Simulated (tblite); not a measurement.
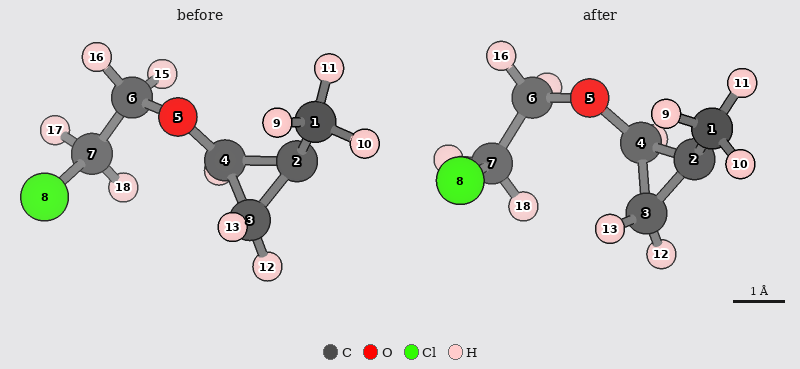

The structure of C6H10ClO (multiplicity 2) before (left) and after (right) a relaxation, at one scale.

Style: ball-and-stick. Shown at a tilt.

Computed with GFN2-xTB geometry optimisation, gas phase (tblite 0.8.0). 

What changed between the two?

After 113 geometry steps the energy has fallen by 77.5 kJ/mol. The largest move after the best rigid fit is that of an H atom, 0.94 Å. By element the largest moves are H 0.94 Å, Cl 0.88 Å, O 0.60 Å, C 0.53 Å. Some distances before and after: C–C 1.516 → 1.461 Å, C–H 1.136 → 1.085 Å, C–C 1.504 → 1.527 Å, C–O 1.381 → 1.401 Å. Bond angles that change, for instance: C–C–C 114.7° → 130.8°, C–C–C 120.6° → 131.0°, C–C–H 111.1° → 120.3°. Groups turn about C–O by about 45°.

The GFN2-xTB geometry optimisation behind this (18 atoms in its input) took 0.74 s of wall time on one thread of Arm Neoverse V2, with a peak memory of 0.18 GiB. The host was shared, so the time is rough.
